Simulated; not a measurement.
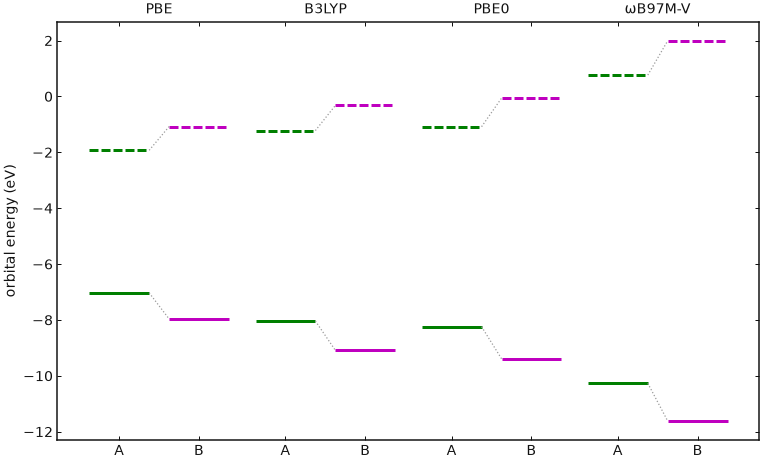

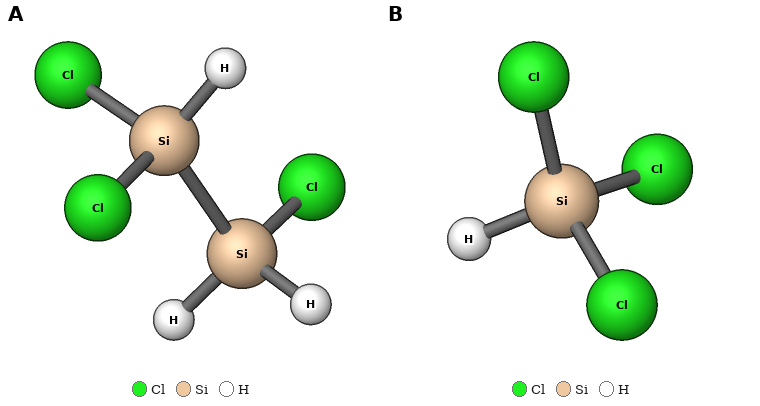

One change: A, Si₂H₃Cl₃ (SMILES Cl[SiH2][SiH](Cl)Cl), becomes B, SiHCl₃ (SMILES Cl[SiH](Cl)Cl). SiH₂Cl (bound through Si) on Si is replaced by Cl. HOMO (solid) and LUMO (dashed) computed in def2-TZVPP at PBE0-D4/def2-TZVP geometries, both minima by their frequencies, gas phase. Empty levels above zero depend strongly on the basis.

**What does the change do to HOMO and LUMO?**

PBE: the HOMO falls by 0.94 eV, the LUMO rises by 0.85 eV, and the separation goes from 5.10 to 6.89 eV. B3LYP: the HOMO falls by 1.05 eV, the LUMO rises by 0.90 eV, and the separation goes from 6.82 to 8.76 eV. PBE0: the HOMO falls by 1.15 eV, the LUMO rises by 1.02 eV, and the separation goes from 7.16 to 9.33 eV. ωB97M-V: the HOMO falls by 1.35 eV, the LUMO rises by 1.23 eV, and the separation goes from 11.03 to 13.62 eV.

**Do the functionals agree on the effect?**

They agree on the direction for both levels; the HOMO shift lies between −1.35 and −0.94 eV and the LUMO shift between 0.85 and 1.23 eV, while the separations themselves differ by up to 6.7 eV between functionals.

Caveats: one conformer of each flexible molecule.
